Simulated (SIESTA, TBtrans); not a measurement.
# Transport through 7 atomic layers of Ge(001) between NiSi2(001) leads (relaxed at zero bias, lead layers held)

A study of how the conductance of 7 atomic layers of Ge(001) between NiSi2(001) leads (relaxed at zero bias, lead layers held) changes with the level of theory. The current runs along the third cell vector; the first and last atoms are layers of the leads.

Program: SIESTA 5.4.2 and TBtrans 5.4.2. Level of theory: PBE, numerical atomic orbitals (DZP), PseudoDojo norm-conserving files converted to PSML; other levels are named step by step, in the first sound run; inputs show where later runs differ. Results are calculated unless marked as measured.

### 1. The starting structure

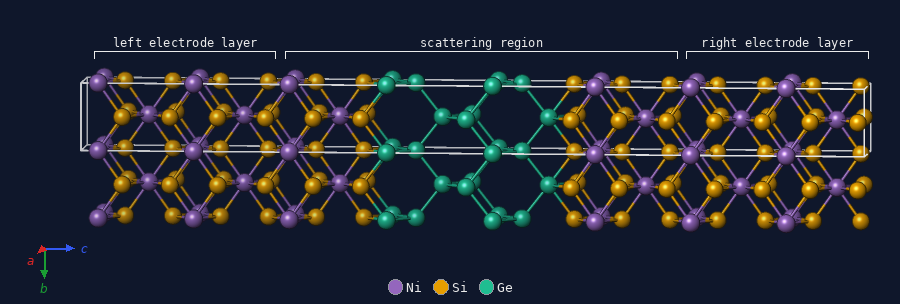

Start, viewed from the side, with the c axis across the page; nickel purple, silicon orange, germanium teal. 1×2×1 cells are drawn. Some periodic images of atoms are drawn too.

The cell holds 45 atoms: 12 Ni, 26 Si and 7 Ge. Its edges and angles: a = 3.847 Å, b = 3.847 Å, c = 44.632 Å, α = 90.0°, β = 90.0°, γ = 90.0°. Regions: left electrode layer, 12 atoms (4 Ni and 8 Si); scattering region, 21 atoms (4 Ni, 10 Si and 7 Ge); right electrode layer, 12 atoms (4 Ni and 8 Si). The structure's axis is c.

### 2. Relaxation with the leads held

Contact distances set the coupling to the leads, so they are relaxed before any transport step; the lead layers are held so that they stay copies of the electrode cell.

RELAX.fdf

```
SystemLabel RELAX
NumberOfAtoms 45
NumberOfSpecies 3
%block ChemicalSpeciesLabel
  1 28 Ni
  2 14 Si
  3 32 Ge
%endblock ChemicalSpeciesLabel
LatticeConstant 1.0 Ang
%block LatticeVectors
  3.846661 0.000000 0.000000
  0.000000 3.846661 0.000000
  0.000000 0.000000 44.632000
%endblock LatticeVectors
AtomicCoordinatesFormat Ang
%block AtomicCoordinatesAndAtomicSpecies
  0.000000 0.000000 0.680000 1
  1.923330 0.000000 2.040000 2
  0.000000 1.923330 2.040000 2
  1.923330 1.923330 3.400000 1
  1.923330 0.000000 4.760000 2
  0.000000 1.923330 4.760000 2
  0.000000 0.000000 6.120000 1
  1.923330 0.000000 7.480000 2
  0.000000 1.923330 7.480000 2
  1.923330 1.923330 8.840000 1
  1.923330 0.000000 10.200000 2
  0.000000 1.923330 10.200000 2
  0.000000 0.000000 11.560000 1
  1.923330 0.000000 12.920000 2
  0.000000 1.923330 12.920000 2
  1.923330 1.923330 14.280000 1
  1.923330 0.000000 15.640000 2
  0.000000 1.923330 15.640000 2
  0.000000 0.000000 17.100000 3
  1.923330 0.000000 18.612000 3
  1.923330 1.923330 20.124000 3
  0.000000 1.923330 21.636000 3
  0.000000 0.000000 23.148000 3
  1.923330 0.000000 24.660000 3
  1.923330 1.923330 26.172000 3
  1.923330 0.000000 27.632000 2
  0.000000 1.923330 27.632000 2
  0.000000 0.000000 28.992000 1
  1.923330 0.000000 30.352000 2
  0.000000 1.923330 30.352000 2
  1.923330 1.923330 31.712000 1
  1.923330 0.000000 33.072000 2
  0.000000 1.923330 33.072000 2
  0.000000 0.000000 34.432000 1
  1.923330 0.000000 35.792000 2
  0.000000 1.923330 35.792000 2
  1.923330 1.923330 37.152000 1
  1.923330 0.000000 38.512000 2
  0.000000 1.923330 38.512000 2
  0.000000 0.000000 39.872000 1
  1.923330 0.000000 41.232000 2
  0.000000 1.923330 41.232000 2
  1.923330 1.923330 42.592000 1
  1.923330 0.000000 43.952000 2
  0.000000 1.923330 43.952000 2
%endblock AtomicCoordinatesAndAtomicSpecies
XC.Functional GGA
XC.Authors PBE
PAO.BasisSize DZP
PAO.EnergyShift 0.01 Ry
PAO.SplitNorm 0.15
Mesh.Cutoff 200 Ry
ElectronicTemperature 1200 K
Spin non-polarized
MaxSCFIterations 70
SCF.MustConverge true
SCF.DM.Tolerance 0.001
SCF.H.Tolerance 0.01 eV
SCF.Mixer.Method Pulay
SCF.Mixer.Weight 0.06
SCF.Mixer.History 8
WriteMullikenPop 1
%block kgrid.MonkhorstPack
  4 0 0 0.0
  0 4 0 0.0
  0 0 1 0.0
%endblock kgrid.MonkhorstPack
MD.TypeOfRun Broyden
MD.Steps 14
MD.MaxForceTol 0.1 eV/Ang
MD.MaxDispl 0.15 Ang
Geometry.Must.Converge false
WriteForces true
WriteMDXmol true
%block Geometry.Constraints
  atom [1 -- 12]
  atom [34 -- 45]
%endblock Geometry.Constraints
```

Run with:

```
$ OMP_NUM_THREADS=1 mpirun -n 8 siesta RELAX.fdf > relax.out
```

The log of the run:

```text
[set-up: chosen lines alone; mixer, timer, moment and ruler lines and repeats of a warning are left out throughout]
                           *  WELCOME TO SIESTA  *
reinit: Reading from file RELAX.fdf
reinit: System Label: RELAX
Semicore shell(s) with  8 electrons included in the valence for Ni
Semicore shell(s) with 10 electrons included in the valence for Ge
%block PAO.Basis                 # Define Basis set
# WARNING: This information might be incomplete!
Ni                    5                    # Species label, number of l-shells
 n=3   0   1                         # n, l, Nzeta
   2.208
   1.000
 n=4   0   2                         # n, l, Nzeta
   6.167      4.453
   1.000      1.000
 n=3   1   1                         # n, l, Nzeta
   2.442
   1.000
 n=4   1   1                         # n, l, Nzeta
   6.167
   1.000
 n=3   2   2                         # n, l, Nzeta
   3.774      2.322
   1.000      1.000
Si                    2                    # Species label, number of l-shells
 n=3   0   2                         # n, l, Nzeta
   5.392      3.847
   1.000      1.000
 n=3   1   2 P   1                   # n, l, Nzeta, Polarization, NzetaPol
   6.844      4.952
   1.000      1.000
Ge                    4                    # Species label, number of l-shells
 n=4   0   2                         # n, l, Nzeta
   5.264      3.748
   1.000      1.000
 n=4   1   2                         # n, l, Nzeta
   6.996      5.083
   1.000      1.000
 n=3   2   1                         # n, l, Nzeta
   2.782
   1.000
 n=4   2   1                         # n, l, Nzeta
   6.996
   1.000
%endblock PAO.Basis
siesta: System type = bulk
initatomlists: Number of atoms, orbitals, and projectors:     45   692   810
redata: Spin configuration                          = none
redata: Mesh Cutoff                                 =   200.0000 Ry
redata: Max. number of SCF Iter                     =       70
Total number of electrons:   418.000000
siesta: k-grid: Number of k-points = 11
  [ 1 -- 12 ]
  [ 34 -- 45 ]
                        Begin Broyden opt. move =      0
Attempting to read DM from file... Failed...
InitMesh: MESH = 36 x 36 x 384 = 497664
InitMesh: Mesh cutoff (required, used) =   200.000   204.584 Ry
[...]
iscf     Eharris(eV)        E_KS(eV)     FreeEng(eV)     dDmax    Ef(eV) dHmax(eV)
   scf:    1   -73133.433806   -74281.506464   -74281.843823  1.603499 -2.479725 93.093653
   scf:    2   -36503.649777   -62584.504499   -62585.311320  0.686107 -3.662948833.738250
   scf:    3   -73507.392126   -74630.276523   -74630.802493  0.821529 -3.241316 75.278663
   scf:    4   -74752.389365   -74727.574883   -74727.935885  0.183422 -3.152610 26.275190
   scf:    5   -74761.398070   -74767.918007   -74768.289659  0.112756 -3.516859 19.663683
   scf:    6   -74776.763693   -74773.343201   -74773.713990  0.032977 -3.602900 16.319844
   scf:    7   -74778.006443   -74776.153448   -74776.525220  0.014020 -3.624935 12.705230
   scf:    8   -74778.798266   -74777.800748   -74778.174069  0.012681 -3.640349  6.919834
   scf:    9   -74778.550257   -74778.591348   -74778.969039  0.015006 -3.657216  0.923252
   scf:   10   -74778.828029   -74778.720604   -74779.098748  0.012758 -3.657539  1.107189
   scf:   11   -74778.790657   -74778.758755   -74779.137335  0.004756 -3.659926  1.183147
   scf:   12   -74779.024387   -74778.898153   -74779.280503  0.021545 -3.673912  0.485851
[... 144 or more further cycles, with the geometry moves between them ...]
   scf:   16   -74779.821359   -74779.821364   -74780.235479  0.000448 -3.695555  0.006809
SCF Convergence by DM+H criterion
max |DM_out - DM_in|         :     0.0004480122
max |H_out - H_in|      (eV) :     0.0068087300
SCF cycle converged after 16 iterations
[...]
siesta: E_KS(eV) =           -74779.8214
[...]
Max    0.104596    constrained
[...]
[... cut ...]
[...]
scf:    2   572636.980826   140829.290942   140828.652861  3.378241 -2.650716**********
   scf:    3   -74853.695423   -74779.239003   -74779.660713  3.369681 -3.703357  6.509397
   scf:    4   -74779.658505   -74779.571707   -74779.986513  0.006162 -3.697131  3.909315
   scf:    5   -74779.714376   -74779.678287   -74780.092979  0.002437 -3.696914  2.981121
   scf:    6   -74779.807738   -74779.761921   -74780.176666  0.001966 -3.696894  1.928607
   scf:    7   -74779.800728   -74779.782529   -74780.197297  0.000473 -3.696869  1.596681
   scf:    8   -74779.838528   -74779.819285   -74780.233941  0.001104 -3.696525  0.557007
   scf:    9   -74779.824104   -74779.824574   -74780.239188  0.000764 -3.695953  0.043947
   scf:   10   -74779.824573   -74779.824620   -74780.239232  0.000125 -3.695771  0.031911
   scf:   11   -74779.824640   -74779.824637   -74780.239252  0.000063 -3.695742  0.004697
SCF Convergence by DM+H criterion
max |DM_out - DM_in|         :     0.0000633553
max |H_out - H_in|      (eV) :     0.0046967764
SCF cycle converged after 11 iterations
[...]
siesta: E_KS(eV) =           -74779.8246
[...]
Max    0.085480    constrained
[...]
outcoor: Relaxed atomic coordinates (Ang):
[...]
siesta: Final energy (eV):
siesta:  Band Struct. =  -11734.653952
siesta:       Kinetic =   39725.012395
siesta:       Hartree =   30138.599099
siesta:         Edftu =       0.000000
siesta:       Eso     =       0.000000
siesta:    Ext. field =       0.000000
siesta:         Exch. =  -11560.993601
siesta:         Corr. =    -728.657870
siesta:     Bulk bias =       0.000000
siesta:   Exch.-corr. =  -12289.651471
siesta:  Ion-electron = -100512.458319
siesta:       Ion-ion =  -31841.326341
siesta:       Ekinion =       0.000000
siesta: D3 dispersion =       0.000000
siesta:         Total =  -74779.824637
siesta:         Fermi =      -3.695742
[...]
WARNING: BASIS_ENTHALPY and BASIS_HARRIS_ENTHALPY files are deprecated. They will be removed in future releases.
[...]
Job completed
Job completed
```

Run time: 13 min. Hardware: 8 MPI ranks of Arm Neoverse V2, shared host; peak memory 2 GiB.

Step by step:

```
step  energy less that of the first step (eV)
   1                                   0.0000
   2                                  -0.2814
   3                                  -0.6024
   4                                  -0.7019
   5                                  -0.7503
   7                                  -0.7946
   8                                  -0.8180
   9                                  -0.8173
  10                                  -0.8255
  11                                  -0.8304
```

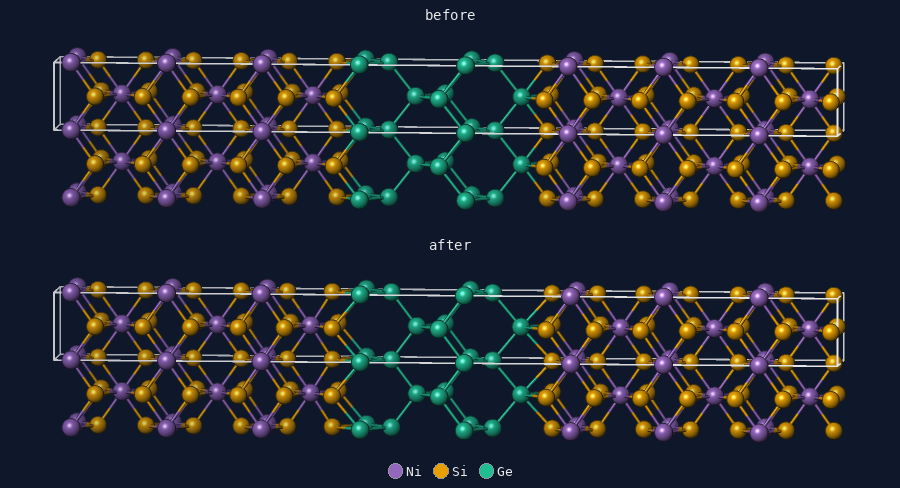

Before and after, at one scale.

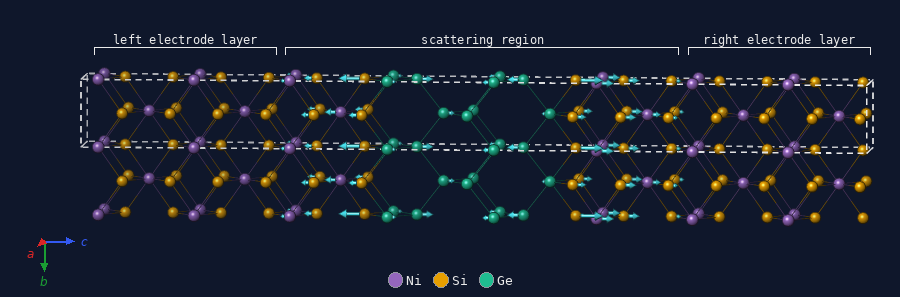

Displacements in the relaxation, exaggerated; the longest in the cell stands for 0.27 Å. 1×2×1 cells are drawn. Some periodic images of atoms are drawn too.

The atoms that moved most (Å):

```
atom     dx     dy      dz  length
Si26  0.000  0.000   0.270   0.270
Si17  0.000  0.000  -0.257   0.257
Ni28  0.000  0.000   0.149   0.149
Ge20  0.000  0.000   0.138   0.138
Ge24  0.000  0.000  -0.138   0.138
Ni16  0.000  0.000  -0.134   0.134
Si29  0.000  0.000   0.132   0.132
Si30  0.000  0.000   0.132   0.132
```

Numbers from this step:

| Item | Value |
| --- | --- |
| free energy | -74780.2393 eV |
| Fermi energy | -3.696 eV |
| orbitals | 692 |
| largest force component on a free atom | 0.08548 eV/Å |
| geometry steps | 12 |

The path lists 10 of the run's 12 geometries, picked evenly, with step numbers rebuilt afterwards that can be off by one. From the first geometry to the last the energy changes by -0.834 eV.

### 3. Bulk run of the lead

This step: PBE, numerical atomic orbitals (DZP), PseudoDojo norm-conserving files converted to PSML; periodic bulk run (SIESTA 5.4.2).

System of this step: principal layer of the lead. The cell holds 12 atoms: 4 Ni and 8 Si. Its edges and angles: a = 3.847 Å, b = 3.847 Å, c = 10.880 Å, α = 90.0°, β = 90.0°, γ = 90.0°. The structure's axis is c.

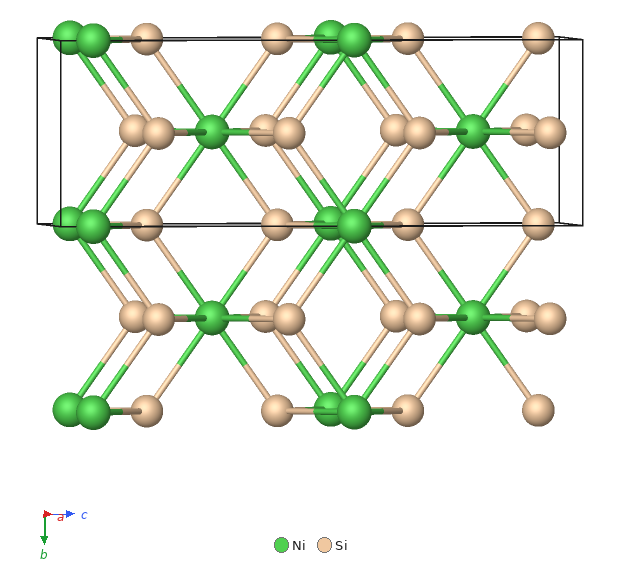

The cell of this step (nickel green, silicon light orange). 1×2×1 cells are drawn. Some periodic images of atoms are drawn too.

The half-infinite leads enter through self-energies, which come from the Hamiltonian of one bulk principal layer. This run also gives the lead's Fermi level, to which the junction is matched.

ELEC.fdf

```
SystemLabel ELEC
NumberOfAtoms 12
NumberOfSpecies 3
%block ChemicalSpeciesLabel
  1 28 Ni
  2 14 Si
  3 32 Ge
%endblock ChemicalSpeciesLabel
LatticeConstant 1.0 Ang
%block LatticeVectors
  3.846661 0.000000 0.000000
  0.000000 3.846661 0.000000
  0.000000 0.000000 10.880000
%endblock LatticeVectors
AtomicCoordinatesFormat Ang
%block AtomicCoordinatesAndAtomicSpecies
  0.000000 0.000000 0.680000 1
  1.923330 0.000000 2.040000 2
  0.000000 1.923330 2.040000 2
  1.923330 1.923330 3.400000 1
  1.923330 0.000000 4.760000 2
  0.000000 1.923330 4.760000 2
  0.000000 0.000000 6.120000 1
  1.923330 0.000000 7.480000 2
  0.000000 1.923330 7.480000 2
  1.923330 1.923330 8.840000 1
  1.923330 0.000000 10.200000 2
  0.000000 1.923330 10.200000 2
%endblock AtomicCoordinatesAndAtomicSpecies
XC.Functional GGA
XC.Authors PBE
PAO.BasisSize DZP
PAO.EnergyShift 0.01 Ry
PAO.SplitNorm 0.15
Mesh.Cutoff 300 Ry
ElectronicTemperature 300 K
Spin non-polarized
MaxSCFIterations 200
SCF.MustConverge true
SCF.DM.Tolerance 0.0001
SCF.H.Tolerance 0.001 eV
SCF.Mixer.Method Pulay
SCF.Mixer.Weight 0.05
SCF.Mixer.History 10
WriteMullikenPop 1
%block kgrid.MonkhorstPack
  8 0 0 0.0
  0 8 0 0.0
  0 0 10 0.0
%endblock kgrid.MonkhorstPack
Diag.ParallelOverK true
TS.HS.Save true
TS.DE.Save true
```

Run with:

```
$ OMP_NUM_THREADS=1 mpirun -n 8 siesta ELEC.fdf > periodic.lead.out
```

The log of the run:

```text
[set-up: chosen lines alone; mixer, timer, moment and ruler lines and repeats of a warning are left out throughout]
                           *  WELCOME TO SIESTA  *
reinit: Reading from file ELEC.fdf
reinit: System Label: ELEC
Semicore shell(s) with  8 electrons included in the valence for Ni
Semicore shell(s) with 10 electrons included in the valence for Ge
%block PAO.Basis                 # Define Basis set
# WARNING: This information might be incomplete!
Ni                    5                    # Species label, number of l-shells
 n=3   0   1                         # n, l, Nzeta
   2.208
   1.000
 n=4   0   2                         # n, l, Nzeta
   6.167      4.453
   1.000      1.000
 n=3   1   1                         # n, l, Nzeta
   2.442
   1.000
 n=4   1   1                         # n, l, Nzeta
   6.167
   1.000
 n=3   2   2                         # n, l, Nzeta
   3.774      2.322
   1.000      1.000
Si                    2                    # Species label, number of l-shells
 n=3   0   2                         # n, l, Nzeta
   5.392      3.847
   1.000      1.000
 n=3   1   2 P   1                   # n, l, Nzeta, Polarization, NzetaPol
   6.844      4.952
   1.000      1.000
Ge                    4                    # Species label, number of l-shells
 n=4   0   2                         # n, l, Nzeta
   5.264      3.748
   1.000      1.000
 n=4   1   2                         # n, l, Nzeta
   6.996      5.083
   1.000      1.000
 n=3   2   1                         # n, l, Nzeta
   2.782
   1.000
 n=4   2   1                         # n, l, Nzeta
   6.996
   1.000
%endblock PAO.Basis
siesta: System type = bulk
initatomlists: Number of atoms, orbitals, and projectors:     12   180   216
redata: Spin configuration                          = none
redata: Mesh Cutoff                                 =   300.0000 Ry
redata: Max. number of SCF Iter                     =      200
Total number of electrons:   104.000000
siesta: k-grid: Number of k-points = 360
Attempting to read DM from file... Failed...
InitMesh: MESH = 48 x 48 x 120 = 276480
InitMesh: Mesh cutoff (required, used) =   300.000   336.207 Ry
[...]
iscf     Eharris(eV)        E_KS(eV)     FreeEng(eV)     dDmax    Ef(eV) dHmax(eV)
   scf:    1   -18776.787961   -19062.404570   -19062.408566  1.594863 -2.193035 38.087228
   scf:    2   -19206.601953   -19144.824818   -19144.829994  0.200160 -2.546820 21.699972
   scf:    3   -19192.461924   -19181.988329   -19181.996580  0.188252 -3.580093  2.676220
   scf:    4   -19171.288802   -19179.155459   -19179.161689  0.094668 -3.903076  6.006114
   scf:    5   -19183.949341   -19182.151207   -19182.159273  0.053132 -3.775072  2.206729
   scf:    6   -19182.111905   -19182.498151   -19182.507040  0.020708 -3.658124  0.939340
   scf:    7   -19181.458550   -19182.270517   -19182.278720  0.018100 -3.761577  1.890358
   scf:    8   -19182.614906   -19182.573934   -19182.582478  0.012576 -3.691034  0.006246
   scf:    9   -19182.572880   -19182.573544   -19182.582098  0.000415 -3.688796  0.067383
   scf:   10   -19182.573803   -19182.573921   -19182.582462  0.000557 -3.691903  0.015066
mix: Pulay -- inversion failed, > SVD [rank/size] 5 / 9
   scf:   11   -19182.573930   -19182.573937   -19182.582481  0.000116 -3.691266  0.002415
   scf:   12   -19182.573938   -19182.573938   -19182.582481  0.000008 -3.691308  0.001265
   scf:   13   -19182.573938   -19182.573938   -19182.582481  0.000009 -3.691355  0.000034
SCF Convergence by DM+H criterion
max |DM_out - DM_in|         :     0.0000085962
max |H_out - H_in|      (eV) :     0.0000344679
SCF cycle converged after 13 iterations
[...]
siesta: E_KS(eV) =           -19182.5739
[...]
Max    0.000005    constrained
[...]
siesta: Final energy (eV):
siesta:  Band Struct. =   -3128.721394
siesta:       Kinetic =    8946.092930
siesta:       Hartree =    7854.725209
siesta:         Edftu =       0.000000
siesta:       Eso     =       0.000000
siesta:    Ext. field =       0.000000
siesta:         Exch. =   -2513.757835
siesta:         Corr. =    -165.697253
siesta:     Bulk bias =       0.000000
siesta:   Exch.-corr. =   -2679.455088
siesta:  Ion-electron =  -25000.935982
siesta:       Ion-ion =   -8303.001007
siesta:       Ekinion =       0.000000
siesta: D3 dispersion =       0.000000
siesta:         Total =  -19182.573938
siesta:         Fermi =      -3.691355
[...]
WARNING: BASIS_ENTHALPY and BASIS_HARRIS_ENTHALPY files are deprecated. They will be removed in future releases.
[...]
Mulliken Atomic Populations:
Atom #   charge [q] valence [e]  Species
     1     0.340385   17.659615  Ni
     2    -0.170192    4.170192  Si
     3    -0.170192    4.170192  Si
     4     0.340384   17.659616  Ni
     5    -0.170192    4.170192  Si
     6    -0.170192    4.170192  Si
     7     0.340385   17.659615  Ni
     8    -0.170192    4.170192  Si
     9    -0.170192    4.170192  Si
    10     0.340384   17.659616  Ni
    11    -0.170192    4.170192  Si
    12    -0.170192    4.170192  Si
--------------------
 Total    -0.000000
[...]
Job completed
Job completed
```

Wall time 26 s (8 MPI ranks); peak memory 1.8 GiB.

This step gave:

* free energy: -19182.5825 eV
* Fermi energy: -3.691 eV
* orbitals: 180
* largest coupling past the next principal layer: 0 eV

SIESTA lists orbital radii in bohr. The longest on the lead's atoms, 6.84 bohr, is 3.62 Å, so two such orbitals overlap up to 7.24 Å; the nearest atoms of layers two apart are 12.39 Å apart. The projectors of the pseudopotentials let the Hamiltonian reach a little farther than the overlap.

The open system couples each principal layer to its neighbours alone. The stored Hamiltonian has no element past the next layer.

(Continued in part 2 of 3.)

[Logs are printed without paths, hosts, clocks, repeated set-up lines and the standing remarks that a program may print on its own settings, such as how far it seeks lower states.]

[Hosts, paths, dates, database ids (printed as entryN), source tags and the programs' standing remarks are cut or masked in the printed files.]

[The hand estimate by Mott's formula is printed only where it lies within 25 % of the full integral.]
